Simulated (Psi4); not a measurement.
## BH$_{4}$ (charge −1): geometry relaxation (part 1 of 4)

System: BH$_{4}$, charge −1.
Method: PBE/def2-SVP, RKS (Psi4 1.11).

The geometry comes from this level: GFN2-xTB.

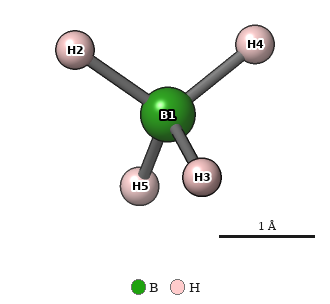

Figure 1. The input geometry (ball-and-stick view, seen at a tilt; atoms are numbered from 1 in the order of the input). Bond lengths as drawn: B–H 1.23 Å.

Key numbers:

| quantity | value |
| --- | --- |
| outcome | converged |
| total energy | −27.163029 hartree |
| basis functions | 34 |
| HOMO | −0.11 eV |
| LUMO | 9.20 eV |
| hardware | 1 thread of AMD EPYC (Zen 3), 24 GiB of memory available, shared host |
| wall time | 19 s |
| peak memory | 0.56 GiB |

Input file (bh4.py):
```python
import psi4

psi4.set_memory('1600 MB')
psi4.set_num_threads(1)
psi4.core.set_output_file('psi4.out', False)

molecule = psi4.geometry("""
-1 1
B      0.00000000    -0.00035905    -0.00009449
H      0.02244995    -0.03889056     2.32270017
H      2.18197227     0.02237436    -0.79521565
H     -1.11040307     1.90448489    -0.73238226
H     -1.09401915    -1.88760963    -0.79498888
units bohr
symmetry c1
""")

options = {'basis': 'def2-SVP', 'reference': 'rks', 'puream': True, 'scf_type': 'pk', 'dft_radial_points': 99, 'dft_spherical_points': 590, 'g_convergence': 'gau_tight', 'geom_maxiter': 50}
psi4.set_options(options)

E, wfn = psi4.optimize("pbe", return_wfn=True)
print(f'total energy {E:.8f} hartree = {E * 27.211386:.5f} eV')
molecule.save_xyz_file('final.xyz', False)
for k, v in sorted(psi4.core.scalar_variables().items()):
    print(f'{k:45s} {v:18.10f}')
```

Run as:
```bash
python bh4.py
```

Output:
```
gradient() will perform analytic gradient computation.

   => Loading Basis Set <=

    Name: DEF2-SVP
    Role: ORBITAL
    Keyword: BASIS

         ---------------------------------------------------------
                                   SCF
                              RKS Reference
                        1 Threads,   1525 MiB Core
         ---------------------------------------------------------

  ==> Geometry <==

    Molecular point group: c1
    Full point group: C1

    Geometry (in Bohr), charge = -1, multiplicity = 1:

       Center              X                  Y                   Z               Mass
    ------------   -----------------  -----------------  -----------------  -----------------
         B            0.000000000000    -0.000120294889    -0.000032923193    11.009305360000
         H            0.022449950000    -0.038651804889     2.322761736807     1.007825032230
         H            2.181972270000     0.022613115111    -0.795154083193     1.007825032230
         H           -1.110403070000     1.904723645111    -0.732320693193     1.007825032230
         H           -1.094019150000    -1.887370874889    -0.794927313193     1.007825032230

  Running in c1 symmetry.

  Rotational constants: A =      4.15318  B =      4.15196  C =      4.15107 [cm^-1]
  Rotational constants: A = 124509.33045  B = 124472.53461  C = 124445.85513 [MHz]
  Nuclear repulsion =   10.192673180337890

  Charge       = -1
  Multiplicity = 1
  Electrons    = 10
  Nalpha       = 5
  Nbeta        = 5

  ==> Algorithm <==

  SCF Algorithm Type is PK.
  DIIS enabled.
  MOM disabled.
  Fractional occupation disabled.
  Guess Type is SAD.
  Energy threshold   = 1.00e-08
  Density threshold  = 1.00e-08
  Integral threshold = 1.00e-12

  ==> Primary Basis <==

  Basis Set: DEF2-SVP
    Blend: DEF2-SVP
    Number of shells: 18
    Number of basis functions: 34
    Number of Cartesian functions: 35
    Spherical Harmonics?: true
    Max angular momentum: 2

  ==> DFT Potential <==

   => LibXC <=

    Version 7.1.2

   => Composite Functional: PBE <=

    PBE GGA Exchange-Correlation Functional

    Deriv               =              1
    GGA                 =           TRUE
    Meta                =          FALSE

    Exchange Hybrid     =          FALSE
    MP2 Hybrid          =          FALSE

   => Exchange Functionals <=

    1.0000     XC_GGA_X_PBE

   => Correlation Functionals <=

    1.0000     XC_GGA_C_PBE

   => LibXC Density Thresholds  <==

    XC_GGA_C_PBE:  1.00E-12
    XC_GGA_X_PBE:  1.00E-15

   => Molecular Quadrature <=

    Radial Scheme          =       TREUTLER
    Pruning Scheme         =           NONE
    Nuclear Scheme         =       TREUTLER

    Blocking Scheme        =         OCTREE
    BS radius alpha        =              1
    Pruning alpha          =              1
    Radial Points          =             99
    Spherical Points       =            590
    Total Points           =         280783
    Total Blocks           =           2090
    Max Points             =            256
    Max Functions          =             34
    Weights Tolerance      =       1.00E-15

  ==> Integral Setup <==

  Using in-core PK algorithm.
   Calculation information:
      Number of atoms:                   5
      Number of AO shells:              18
      Number of primitives:             32
      Number of atomic orbitals:        35
      Number of basis functions:        34

      Integral cutoff                 1.00e-12
      Number of threads:                 1

  Performing in-core PK
  Using 354620 doubles for integral storage.
  We computed 14706 shell quartets total.
  Whereas there are 14706 unique shell quartets.

  ==> DiskJK: Disk-Based J/K Matrices <==

    J tasked:                  Yes
    K tasked:                   No
    wK tasked:                  No
    Memory [MiB]:              865
    Schwarz Cutoff:          1E-12

  Cached 100.0% of DFT collocation blocks in 0.272 [GiB].

  Minimum eigenvalue in the overlap matrix is 5.3823113084E-03.
  Reciprocal condition number of the overlap matrix is 1.1311386692E-03.
    Using symmetric orthogonalization.

  ==> Pre-Iterations <==

  SCF Guess: Superposition of Atomic Densities via on-the-fly atomic UHF (no occupation information).

   -------------------------
    Irrep   Nso     Nmo
   -------------------------
     A         34      34
   -------------------------
    Total      34      34
   -------------------------

  ==> Iterations <==

                        Total Energy        Delta E     RMS |[F,P]|

   @RKS iter SAD:   -26.67631334368044   -2.66763e+01   0.00000e+00
   @RKS iter   1:   -26.84713000502978   -1.70817e-01   1.79691e-02 ADIIS/DIIS
   @RKS iter   2:   -26.74126341280459    1.05867e-01   1.98790e-02 ADIIS/DIIS
   @RKS iter   3:   -27.16166501771318   -4.20402e-01   4.60937e-04 ADIIS/DIIS
   @RKS iter   4:   -27.16179539231344   -1.30375e-04   4.68350e-05 DIIS
   @RKS iter   5:   -27.16179788960952   -2.49730e-06   9.84598e-06 DIIS
   @RKS iter   6:   -27.16179799775269   -1.08143e-07   5.69538e-07 DIIS
   @RKS iter   7:   -27.16179799804765   -2.94961e-10   1.32443e-07 DIIS
   @RKS iter   8:   -27.16179799806483   -1.71845e-11   7.11329e-09 DIIS
  Energy and wave function converged.

  ==> Post-Iterations <==

   Electrons on quadrature grid:
      Ntotal   =   10.0000000051 ; deviation = 5.054e-09

    Orbital Energies [Eh]
    ---------------------

    Doubly Occupied:

       1A     -6.194295     2A     -0.179460     3A     -0.002894
       4A     -0.002842     5A     -0.002815

    Virtual:

       6A      0.344125     7A      0.344155     8A      0.344222
       9A      0.390360    10A      0.489339    11A      0.489400
      12A      0.489432    13A      0.502469    14A      0.846895
      15A      0.846990    16A      0.847191    17A      1.002944
      18A      1.121854    19A      1.121875    20A      1.630240
      21A      1.630472    22A      1.630728    23A      1.681384
      24A      1.681437    25A      1.681474    26A      2.116092
      27A      2.116130    28A      2.116278    29A      2.378436
      30A      2.378522    31A      2.622522    32A      2.710926
      33A      2.711352    34A      2.712014

    Final Occupation by Irrep:
              A
    DOCC [     5 ]
    NA   [     5 ]
    NB   [     5 ]

  @RKS Final Energy:   -27.16179799806483

   => Energetics <=

    Nuclear Repulsion Energy =             10.1926731803378896
    One-Electron Energy =                 -57.8941800901746291
    Two-Electron Energy =                  26.1986520454552334
    DFT Exchange-Correlation Energy =      -5.6589431336833256
    Empirical Dispersion Energy =           0.0000000000000000
    VV10 Nonlocal Energy =                  0.0000000000000000
    Total Energy =                        -27.1617979980648308

Computation Completed

Properties will be evaluated at   0.000000,   0.000000,   0.000000 [a0]

Properties computed using the SCF density matrix

 Multipole Moments:

 ------------------------------------------------------------------------------------
     Multipole            Electronic (a.u.)      Nuclear  (a.u.)        Total (a.u.)
 ------------------------------------------------------------------------------------

 L = 1.  Multiply by 2.5417464519 to convert [e a0] to [Debye]
 Dipole X            :          0.0000308            0.0000000            0.0000308
 Dipole Y            :         -0.0014189            0.0007126           -0.0007063
 Dipole Z            :         -0.0005872            0.0001950           -0.0003922
 Magnitude           :                                                    0.0008085

 ------------------------------------------------------------------------------------

	total time  =          4 seconds =       0.07 minutes

         ------------------------------------------------------------
                                   SCF GRAD
         ------------------------------------------------------------

  ==> Geometry <==

    Molecular point group: c1
    Full point group: C1

    Geometry (in Bohr), charge = -1, multiplicity = 1:

       Center              X                  Y                   Z               Mass
    ------------   -----------------  -----------------  -----------------  -----------------
         B            0.000000000000    -0.000120294889    -0.000032923193    11.009305360000
         H            0.022449950000    -0.038651804889     2.322761736807     1.007825032230
         H            2.181972270000     0.022613115111    -0.795154083193     1.007825032230
         H           -1.110403070000     1.904723645111    -0.732320693193     1.007825032230
         H           -1.094019150000    -1.887370874889    -0.794927313193     1.007825032230

  Nuclear repulsion =   10.192673180337890

  ==> Basis Set <==

  Basis Set: DEF2-SVP
    Blend: DEF2-SVP
    Number of shells: 18
    Number of basis functions: 34
    Number of Cartesian functions: 35
    Spherical Harmonics?: true
    Max angular momentum: 2

  ==> DirectJKGrad: Integral-Direct SCF Gradients <==

    Gradient:                    1
    J tasked:                  Yes
    K tasked:                   No
    wK tasked:                  No
    Integrals threads:           1
    Schwarz Cutoff:          1E-12

   => Molecular Quadrature <=

    Radial Scheme          =       TREUTLER
    Pruning Scheme         =           NONE
    Nuclear Scheme         =       TREUTLER

    Blocking Scheme        =         OCTREE
    BS radius alpha        =              1
    Pruning alpha          =              1
    Radial Points          =             99
    Spherical Points       =            590
    Total Points           =         280783
    Total Blocks           =           2090
    Max Points             =            256
    Max Functions          =             34
    Weights Tolerance      =       1.00E-15

  -Total Gradient:
     Atom            X                  Y                   Z
    ------   -----------------  -----------------  -----------------
       1        0.000010227455    -0.000245216922    -0.000134457419
       2       -0.000107494537     0.000177365733    -0.011087351636
       3       -0.010571245239    -0.000104365675     0.003843005629
       4        0.005302499786    -0.009085310146     0.003481064903
       5        0.005366110661     0.009257444516     0.003897703972

	total time  =          1 seconds =       0.02 minutes

    			-----------------------------------------

    			 OPTKING 3.0: for geometry optimizations

    			        with contributions from

    			-----------------------------------------

	                            ===> Fragment 1 <==

	 Z (Atomic Numbers)          Masses                          Geom
	       5.000000            11.009305          0.00000000 -0.00012029 -0.00003292
	       1.000000             1.007825          0.02244995 -0.03865180  2.32276174
	       1.000000             1.007825          2.18197227  0.02261312 -0.79515408
	       1.000000             1.007825         -1.11040307  1.90472365 -0.73232069
	       1.000000             1.007825         -1.09401915 -1.88737087 -0.79492731

	 - Coordinate -           - BOHR/RAD -       - ANG/DEG -
	 R(1,2)           =         2.323223           1.229397
	 R(1,3)           =         2.322442           1.228983
	 R(1,4)           =         2.323289           1.229431
	 R(1,5)           =         2.321734           1.228609
	 B(2,1,3)         =         1.910688         109.474343
	 B(2,1,4)         =         1.910654         109.472422
	 B(2,1,5)         =         1.910682         109.474037
	 B(3,1,4)         =         1.910386         109.457026
	 B(3,1,5)         =         1.910755         109.478223
	 B(4,1,5)         =         1.910634         109.471271
	 O(2,1,3,4)       =         0.955365          54.738383
	 O(2,1,3,5)       =        -0.955152         -54.726169
	 O(2,1,4,5)       =         0.955246          54.731567
	 O(3,1,2,4)       =        -0.955499         -54.746080
	 O(3,1,2,5)       =         0.955115          54.724076
	 O(3,1,4,5)       =        -0.955442         -54.742775
	 O(4,1,2,3)       =         0.955516          54.747041
	 O(4,1,2,5)       =        -0.955270         -54.732950
	 O(4,1,3,5)       =         0.955502          54.746252
	 O(5,1,2,3)       =        -0.955118         -54.724229
	 O(5,1,2,4)       =         0.955256          54.732143
	 O(5,1,3,4)       =        -0.955317         -54.735654

	        --- Internal Coordinate Step in ANG or DEG, aJ/ANG or AJ/DEG ---
	-------------------------------------------------------------------------------
	           Coordinate      Previous         Force          Change          New
	           ----------      --------        ------          ------        ------
	               R(1,2)       1.22940        0.09136        0.02567       1.25507
	               R(1,3)       1.22898        0.09267        0.02601       1.25499
	               R(1,4)       1.22943        0.09129        0.02565       1.25509
	               R(1,5)       1.22861        0.09382        0.02631       1.25491
	             B(2,1,3)     109.47434       -0.00000       -0.00195     109.47240
	             B(2,1,4)     109.47242       -0.00000       -0.00385     109.46858
	             B(2,1,5)     109.47404        0.00000        0.00148     109.47552
	             B(3,1,4)     109.45703        0.00000        0.00450     109.46153
	             B(3,1,5)     109.47822       -0.00000       -0.00045     109.47777
	             B(4,1,5)     109.47127       -0.00000        0.00026     109.47153
	           O(2,1,3,4)      54.73838        0.00000        0.00354      54.74193
	           O(2,1,3,5)     -54.72617        0.00000       -0.00069     -54.72686
	           O(2,1,4,5)      54.73157        0.00000        0.00224      54.73380
	           O(3,1,2,4)     -54.74608        0.00000        0.00063     -54.74545
	           O(3,1,2,5)      54.72408        0.00000        0.00165      54.72573
	           O(3,1,4,5)     -54.74277        0.00000        0.00418     -54.73859
	           O(4,1,2,3)      54.74704       -0.00000        0.00032      54.74736
	           O(4,1,2,5)     -54.73295       -0.00000       -0.00285     -54.73580
	           O(4,1,3,5)      54.74625       -0.00000       -0.00454      54.74172
	           O(5,1,2,3)     -54.72423        0.00000        0.00006     -54.72417
	           O(5,1,2,4)      54.73214       -0.00000        0.00018      54.73232
	           O(5,1,3,4)     -54.73565        0.00000        0.00206     -54.73359
	-------------------------------------------------------------------------------

	                                 ==> Convergence Check <==

	Measures of convergence in internal coordinates in au.

	Criteria marked as inactive (o), active & met (*), and active & unmet ( ).

	----------------------------------------------------------------------------------------------~
	   Step    Total Energy     Delta E     Max Force     RMS Force      Max Disp      RMS Disp   ~
	----------------------------------------------------------------------------------------------~
	  Convergence Criteria              o    1.50e-05 *    1.00e-05 *    6.00e-05 *    4.00e-05 *~
	----------------------------------------------------------------------------------------------~
	     1     -27.16179800   -2.72e+01 o    1.14e-02      4.78e-03      4.97e-02      2.09e-02    ~
	----------------------------------------------------------------------------------------------

Next Geometry in Ang
	Fragment 1 (Ang)

	    B  -0.0000030306   0.0000396082   0.0000306574
	    H   0.0121286576  -0.0207418680   1.2548692741
	    H   1.1790982193   0.0122929697  -0.4295985572
	    H  -0.5998979013   1.0290750810  -0.3955120804
	    H  -0.5913259450  -1.0200340668  -0.4296163990

    Structure for next step:
    Molecular point group: c1
    Full point group: C1

    Geometry (in Bohr), charge = -1, multiplicity = 1:

    B           -0.000001918737    -0.000054915015    -0.000002482827
    H            0.022923649346    -0.039326213525     2.371298834396
    H            2.228176517738     0.023100582358    -0.811884034050
    H           -1.133638928481     1.944540301855    -0.747469928337
    H           -1.117440278655    -1.927714788616    -0.811917750037

gradient() will perform analytic gradient computation.

  ==> Geometry <==

    Molecular point group: c1
    Full point group: C1

    Geometry (in Bohr), charge = -1, multiplicity = 1:

       Center              X                  Y                   Z               Mass
    ------------   -----------------  -----------------  -----------------  -----------------
         B           -0.000001918737    -0.000054915015    -0.000002482827    11.009305360000
         H            0.022923649346    -0.039326213525     2.371298834396     1.007825032230
         H            2.228176517738     0.023100582358    -0.811884034050     1.007825032230
         H           -1.133638928481     1.944540301855    -0.747469928337     1.007825032230
         H           -1.117440278655    -1.927714788616    -0.811917750037     1.007825032230

  Running in c1 symmetry.

  Rotational constants: A =      3.98259  B =      3.98236  C =      3.98223 [cm^-1]
  Rotational constants: A = 119395.01879  B = 119388.16917  C = 119384.15014 [MHz]
  Nuclear repulsion =    9.982234786606568

  Charge       = -1
  Multiplicity = 1
  Electrons    = 10
  Nalpha       = 5
  Nbeta        = 5

  ==> Algorithm <==

  SCF Algorithm Type is PK.
  DIIS enabled.
  MOM disabled.
  Fractional occupation disabled.
  Guess Type is READ.
  Energy threshold   = 1.00e-08
  Density threshold  = 1.00e-08
  Integral threshold = 1.00e-12

   => Molecular Quadrature <=
```
